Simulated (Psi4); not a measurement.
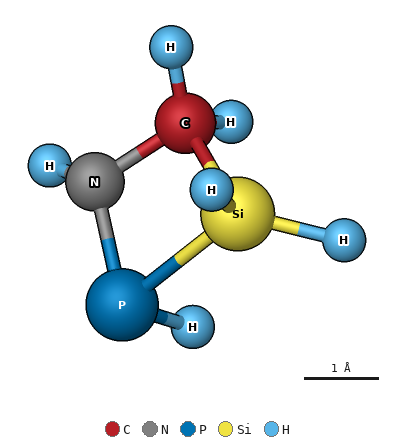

Figure 1. The input geometry (ball-and-stick view, seen at a tilt).

# Run report: CH$_{6}$NPSi, single-point calculation

- system: CH$_{6}$NPSi, SMILES C1NP[SiH2]1
- method: BP86/cc-pVTZ, RKS (Psi4 1.11)

The geometry comes from this level: PBE0-D4/def2-TZVP.

Log
```
:09:26:57,86 INFO     [psi4.driver.driver:534] Return energy(): -727.4099218463579

    h
    h
    h

    -----------------------------------------------------------------------

    Memory:     1.5 GiB
    Threads:    1
                ecpint, einsums, f̶o̶r̶t̶e̶, gauxc, gcp, g̶d̶m̶a̶, geometric, g̶p̶u̶_̶d̶f̶c̶c̶,
                i̶n̶t̶e̶g̶r̶a̶t̶o̶r̶x̶x̶, i̶p̶i̶, libefp, m̶d̶i̶, m̶p̶2̶d̶, m̶r̶c̶c̶, ooo,
                o̶p̶e̶n̶f̶e̶r̶m̶i̶o̶n̶p̶s̶i̶4̶, pcmsolver, p̶s̶i̶4̶f̶o̶c̶k̶c̶i̶, p̶s̶i̶x̶a̶s̶,
                p̶y̶e̶i̶n̶s̶u̶m̶s̶, r̶e̶s̶p̶, s̶i̶m̶i̶n̶t̶, s̶n̶s̶m̶p̶2̶,
                v̶2̶r̶d̶m̶_̶c̶a̶s̶s̶c̶f̶

   => Loading Basis Set <=

    Name: CC-PVTZ
    Role: ORBITAL
    Keyword: BASIS

         ---------------------------------------------------------
                                   SCF
                              RKS Reference
                        1 Threads,   1525 MiB Core
         ---------------------------------------------------------

  ==> Geometry <==

    Molecular point group: c1
    Full point group: C1

    Geometry (in Angstrom), charge = 0, multiplicity = 1:

       Center              X                  Y                   Z               Mass
    ------------   -----------------  -----------------  -----------------  -----------------
         C           -0.946648059054     1.011449563180    -0.521256162388    12.000000000000
         N           -0.039048059054     1.124949563180     0.624243837612    14.003074004430
         P            0.546151940946    -0.458250436820     1.034943837612    30.973761998420
         SI          -0.045448059054    -0.539550436820    -1.148356162388    27.976926534650
         H           -0.953648059054     1.905049563180    -1.151656162388     1.007825032230
         H           -1.981948059054     0.770149563180    -0.237356162388     1.007825032230
         H           -0.301248059054     1.758249563180     1.368143837612     1.007825032230
         H           -0.680848059054    -1.135850436820     1.390543837612     1.007825032230
         H            1.065351940946    -0.242150436820    -2.089056162388     1.007825032230
         H           -0.856948059054    -1.667750436820    -1.676756162388     1.007825032230

  Running in c1 symmetry.

  Rotational constants: A =      0.22311  B =      0.15615  C =      0.10148 [cm^-1]
  Rotational constants: A =   6688.62330  B =   4681.19162  C =   3042.30673 [MHz]
  Nuclear repulsion =  222.369200712179634

  Charge       = 0
  Multiplicity = 1
  Electrons    = 48
  Nalpha       = 24
  Nbeta        = 24

  ==> Algorithm <==

  SCF Algorithm Type is DF.
  DIIS enabled.
  MOM disabled.
  Fractional occupation disabled.
  Guess Type is SAD.
  Energy threshold   = 1.00e-06
  Density threshold  = 1.00e-06
  Integral threshold = 1.00e-12

  ==> Primary Basis <==

  Basis Set: CC-PVTZ
    Blend: CC-PVTZ
    Number of shells: 80
    Number of basis functions: 212
    Number of Cartesian functions: 238
    Spherical Harmonics?: true
    Max angular momentum: 3

  ==> DFT Potential <==

   => LibXC <=

    Version 7.1.2

   => Composite Functional: BP86 <=

    BP86 GGA Exchange-Correlation Functional

    Deriv               =              1
    GGA                 =           TRUE
    Meta                =          FALSE

    Exchange Hybrid     =          FALSE
    MP2 Hybrid          =          FALSE

   => Exchange Functionals <=

    1.0000     XC_GGA_X_B88

   => Correlation Functionals <=

    1.0000     XC_GGA_C_P86

   => LibXC Density Thresholds  <==

    XC_GGA_C_P86:  1.00E-15
    XC_GGA_X_B88:  1.00E-15

   => Molecular Quadrature <=

    Radial Scheme          =       TREUTLER
    Pruning Scheme         =           NONE
    Nuclear Scheme         =       TREUTLER

    Blocking Scheme        =         OCTREE
    BS radius alpha        =              1
    Pruning alpha          =              1
    Radial Points          =             99
    Spherical Points       =            590
    Total Points           =         549093
    Total Blocks           =           3894
    Max Points             =            256
    Max Functions          =            212
    Weights Tolerance      =       1.00E-15

   => Loading Basis Set <=

    Name: (CC-PVTZ AUX)
    Role: JKFIT
    Keyword: DF_BASIS_SCF

  ==> Integral Setup <==

  DFHelper Memory: AOs need 0.203 GiB; user supplied 0.203 GiB.
  SCF_SUBTYPE=INCORE selected. In-core MEM_DF algorithm will be used.
  Using in-core AOs.

  ==> MemDFJK: Density-Fitted J/K Matrices <==

    J tasked:                   Yes
    K tasked:                    No
    wK tasked:                   No
    Memory [MiB]:               208
    Algorithm:                 Core
    Schwarz Cutoff:           1E-12
    Mask sparsity (%):       1.4151
    Fitting Condition:        1E-10

   => Auxiliary Basis Set <=

  Basis Set: (CC-PVTZ AUX)
    Blend: CC-PVTZ-JKFIT
    Number of shells: 184
    Number of basis functions: 580
    Number of Cartesian functions: 692
    Spherical Harmonics?: true
    Max angular momentum: 4

  Cached 33.3% of DFT collocation blocks in 0.898 [GiB].

  Minimum eigenvalue in the overlap matrix is 9.7101943908E-04.
  Reciprocal condition number of the overlap matrix is 1.3153680350E-04.
    Using symmetric orthogonalization.

  ==> Pre-Iterations <==

  SCF Guess: Superposition of Atomic Densities via on-the-fly atomic UHF (no occupation information).

   -------------------------
    Irrep   Nso     Nmo
   -------------------------
     A        212     212
   -------------------------
    Total     212     212
   -------------------------

  ==> Iterations <==

                           Total Energy        Delta E     RMS |[F,P]|

   @DF-RKS iter SAD:  -727.20027079499880   -7.27200e+02   0.00000e+00
   @DF-RKS iter   1:  -726.87861797065443    3.21653e-01   4.99325e-03 ADIIS/DIIS
   @DF-RKS iter   2:  -723.71715549129999    3.16146e+00   1.09418e-02 ADIIS/DIIS
   @DF-RKS iter   3:  -727.30273279174662   -3.58558e+00   2.02841e-03 ADIIS/DIIS
   @DF-RKS iter   4:  -727.37332895167060   -7.05962e-02   1.28582e-03 ADIIS/DIIS
   @DF-RKS iter   5:  -727.40562290335311   -3.22940e-02   4.20248e-04 ADIIS/DIIS
   @DF-RKS iter   6:  -727.40971316781349   -4.09026e-03   8.80746e-05 DIIS
   @DF-RKS iter   7:  -727.40990589447142   -1.92727e-04   2.42862e-05 DIIS
   @DF-RKS iter   8:  -727.40992118154293   -1.52871e-05   4.43328e-06 DIIS
   @DF-RKS iter   9:  -727.40992178828606   -6.06743e-07   1.38142e-06 DIIS
   @DF-RKS iter  10:  -727.40992184635786   -5.80718e-08   4.11561e-07 DIIS
  Energy and wave function converged.

  ==> Post-Iterations <==

   Electrons on quadrature grid:
      Ntotal   =   47.9999993030 ; deviation = -6.970e-07

    Orbital Energies [Eh]
    ---------------------

    Doubly Occupied:

       1A    -76.383745     2A    -65.475677     3A    -14.007132
       4A     -9.926149     5A     -6.316778     6A     -5.065922
       7A     -4.536050     8A     -4.533309     9A     -4.529876
      10A     -3.477447    11A     -3.476049    12A     -3.475705
      13A     -0.827482    14A     -0.608526    15A     -0.570779
      16A     -0.454064    17A     -0.443428    18A     -0.397853
      19A     -0.376333    20A     -0.312854    21A     -0.289849
      22A     -0.280501    23A     -0.227672    24A     -0.202143

    Virtual:

      25A     -0.044757    26A     -0.028441    27A      0.005288
      28A      0.021797    29A      0.040968    30A      0.044771
      31A      0.054970    32A      0.080328    33A      0.090502
      34A      0.122339    35A      0.141733    36A      0.155461
      37A      0.177066    38A      0.187571    39A      0.196732
      40A      0.208003    41A      0.237018    42A      0.252609
      43A      0.279401    44A      0.284064    45A      0.306652
      46A      0.324031    47A      0.338905    48A      0.345245
      49A      0.362009    50A      0.387848    51A      0.398544
      52A      0.400349    53A      0.407924    54A      0.419666
      55A      0.444749    56A      0.471074    57A      0.474291
      58A      0.540663    59A      0.546322    60A      0.564848
      61A      0.571879    62A      0.602763    63A      0.633995
      64A      0.649402    65A      0.668584    66A      0.698105
      67A      0.725876    68A      0.737313    69A      0.789273
      70A      0.797575    71A      0.815128    72A      0.835482
      73A      0.843312    74A      0.891996    75A      0.902196
      76A      0.951670    77A      0.956073    78A      0.967613
      79A      0.974606    80A      1.005580    81A      1.026476
      82A      1.041097    83A      1.057990    84A      1.086809
      85A      1.125098    86A      1.137283    87A      1.146870
      88A      1.167602    89A      1.190657    90A      1.200397
      91A      1.206423    92A      1.233943    93A      1.244703
      94A      1.280233    95A      1.289755    96A      1.310694
      97A      1.352226    98A      1.358246    99A      1.384136
     100A      1.403052   101A      1.420252   102A      1.431928
     103A      1.453191   104A      1.486950   105A      1.512716
     106A      1.518294   107A      1.533686   108A      1.559154
     109A      1.603590   110A      1.647833   111A      1.653474
     112A      1.714039   113A      1.746597   114A      1.771484
     115A      1.800755   116A      1.822629   117A      1.890170
     118A      1.950738   119A      2.090918   120A      2.123665
     121A      2.206167   122A      2.292813   123A      2.350748
     124A      2.413815   125A      2.419557   126A      2.454635
     127A      2.567795   128A      2.627551   129A      2.646130
     130A      2.676452   131A      2.714944   132A      2.779356
     133A      2.817626   134A      2.839686   135A      2.891899
     136A      2.926414   137A      2.939265   138A      2.967861
     139A      2.998884   140A      3.052284   141A      3.082695
     142A      3.101399   143A      3.162937   144A      3.170712
     145A      3.200605   146A      3.222968   147A      3.239450
     148A      3.254770   149A      3.284219   150A      3.290581
     151A      3.300444   152A      3.358138   153A      3.376059
     154A      3.407643   155A      3.428669   156A      3.441979
     157A      3.469045   158A      3.507611   159A      3.541041
     160A      3.555168   161A      3.560797   162A      3.587243
     163A      3.606499   164A      3.668810   165A      3.690776
     166A      3.724659   167A      3.745668   168A      3.787098
     169A      3.807166   170A      3.853630   171A      3.865369
     172A      3.887188   173A      3.904918   174A      3.920771
     175A      3.931843   176A      3.940226   177A      3.975921
     178A      4.003831   179A      4.036385   180A      4.044506
     181A      4.077636   182A      4.112190   183A      4.122206
     184A      4.152648   185A      4.199345   186A      4.253722
     187A      4.313897   188A      4.424471   189A      4.486006
     190A      4.532813   191A      4.580587   192A      4.706334
     193A      4.756105   194A      4.781441   195A      4.813564
     196A      4.853185   197A      4.902799   198A      4.994125
     199A      5.080961   200A      5.139885   201A      5.168365
     202A      5.203957   203A      5.256571   204A      5.375303
     205A      5.496925   206A      5.578577   207A      5.708741
     208A      5.786582   209A      5.835660   210A      6.219556
     211A     10.860274   212A     11.613601

    Final Occupation by Irrep:
              A
    DOCC [    24 ]
    NA   [    24 ]
    NB   [    24 ]

  @DF-RKS Final Energy:  -727.40992184635786

   => Energetics <=

    Nuclear Repulsion Energy =            222.3692007121796337
    One-Electron Energy =               -1445.2939405062861624
    Two-Electron Energy =                 554.3348863157918913
    DFT Exchange-Correlation Energy =     -58.8200683680432661
    Empirical Dispersion Energy =           0.0000000000000000
    VV10 Nonlocal Energy =                  0.0000000000000000
    Total Energy =                       -727.4099218463578609

Computation Completed

Properties will be evaluated at   0.000000,   0.000000,   0.000000 [a0]

Properties computed using the SCF density matrix

 Multipole Moments:

 ------------------------------------------------------------------------------------
     Multipole            Electronic (a.u.)      Nuclear  (a.u.)        Total (a.u.)
 ------------------------------------------------------------------------------------

 L = 1.  Multiply by 2.5417464519 to convert [e a0] to [Debye]
 Dipole X            :          3.4179947           -3.9807210           -0.5627262
 Dipole Y            :         -1.4344116            1.7075169            0.2731053
 Dipole Z            :          3.0825887           -3.2253766           -0.1427879
 Magnitude           :                                                    0.6415884

 ------------------------------------------------------------------------------------

	total time  =         55 seconds =       0.92 minutes
```

Standard output
```
E = -727.409921846
CURRENT ENERGY                                   -727.4099218464
CURRENT REFERENCE ENERGY                         -727.4099218464
DD SOLVATION ENERGY                                 0.0000000000
DFT FUNCTIONAL TOTAL ENERGY                      -727.4099218464
DFT TOTAL ENERGY                                 -727.4099218464
DFT VV10 ENERGY                                     0.0000000000
DFT XC ENERGY                                     -58.8200683680
GRID ELECTRONS ALPHA                               23.9999996515
GRID ELECTRONS BETA                                23.9999996515
GRID ELECTRONS TOTAL                               47.9999993030
NUCLEAR REPULSION ENERGY                          222.3692007122
ONE-ELECTRON ENERGY                             -1445.2939405063
PCM POLARIZATION ENERGY                             0.0000000000
PE ENERGY                                           0.0000000000
SCF ITERATION ENERGY                             -727.4099218464
SCF ITERATIONS                                     10.0000000000
SCF TOTAL ENERGY                                 -727.4099218464
TWO-ELECTRON ENERGY                               554.3348863158
XC GRID RADIAL POINTS                              99.0000000000
XC GRID SPHERICAL POINTS                          590.0000000000
XC GRID TOTAL POINTS                           549093.0000000000
```

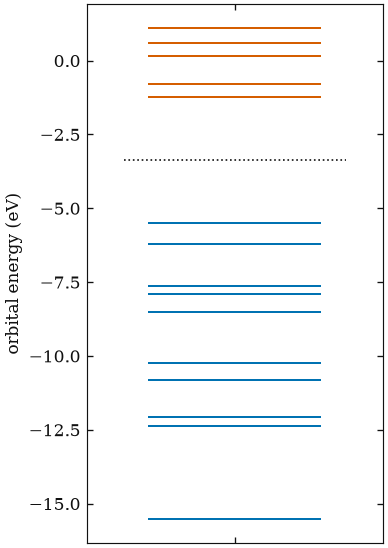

Figure 2. Orbital energies near the frontier; the dotted line parts filled from empty levels, and levels within 0.02 eV of each other stand side by side. Highest filled −5.50 eV, lowest empty −1.22 eV, 4.28 eV apart.

This output came from the following input.

The input (run.py)
```python
import psi4

psi4.set_memory(1600000000)
psi4.set_num_threads(1)
psi4.set_output_file('run.log', False)

molecule = psi4.geometry("""
0 1
C     -0.518900     0.753700    -0.280300
N      0.388700     0.867200     0.865200
P      0.973900    -0.716000     1.275900
Si     0.382300    -0.797300    -0.907400
H     -0.525900     1.647300    -0.910700
H     -1.554200     0.512400     0.003600
H      0.126500     1.500500     1.609100
H     -0.253100    -1.393600     1.631500
H      1.493100    -0.499900    -1.848100
H     -0.429200    -1.925500    -1.435800
symmetry c1
""")

options = {'puream': True, 'scf_type': 'df', 'dft_radial_points': 99, 'dft_spherical_points': 590}
psi4.set_options(options)

E, wfn = psi4.energy('bp86/cc-pVTZ', return_wfn=True)
print('E =', round(E, 9))
for k, v in sorted(psi4.core.scalar_variables().items()):
    print(f'{k:45s} {v:18.10f}')
```

Launch command:
```bash
python run.py
```

Key numbers

```tsv
quantity	value
outcome	converged
total energy	−727.409922 hartree
basis functions	212
HOMO	−5.50 eV
LUMO	−1.22 eV
dipole moment	1.63 D
hardware	1 thread of AMD EPYC (Zen 3), 24 GiB of memory available, shared host
wall time	56 s
peak memory	1.4 GiB
```
